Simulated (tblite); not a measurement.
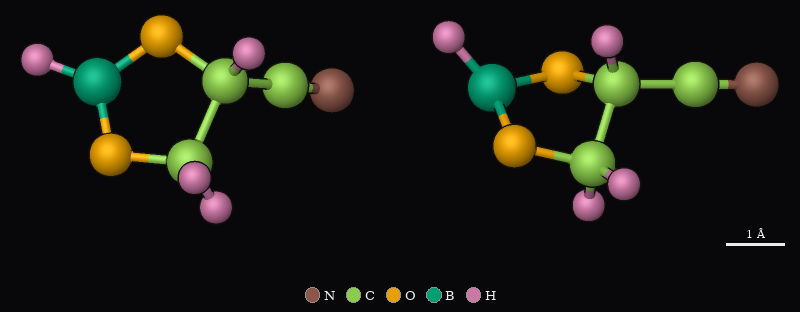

Two geometries of C₃H₄BNO₂, drawn at one scale. One is the start of a relaxation, the other its converged end. A ball-and-stick model, seen at a tilt.

All numbers below come from GFN2-xTB geometry optimisation, gas phase in tblite 0.8.0. 

> Which one is relaxed?

The left one is the relaxed one. The atom that moves furthest after the best rigid fit is an O atom (1.01 Å). By element the largest moves are O 1.01 Å, H 0.83 Å, N 0.75 Å, C 0.30 Å, B 0.14 Å. Among the contacts that change: B–O 1.479 → 1.360 Å, C–C 1.518 → 1.560 Å, C–O 1.387 → 1.417 Å, B–H 1.185 → 1.159 Å. Bond angles that change, for instance: C–O–B 98.2° → 108.8°, O–B–O 105.5° → 113.1°, C–C–O 97.7° → 104.4°. Groups turn about C–C by about 60°, C–O by about 55°, C–O by about 35°. The energy falls by 1.517 eV in 55 geometry steps.

Cost: the GFN2-xTB geometry optimisation behind this (11 atoms in its input) took 0.24 s (wall time) on one thread of Arm Neoverse V1, with a peak memory of 0.18 GiB. The host was shared, so the time is rough.
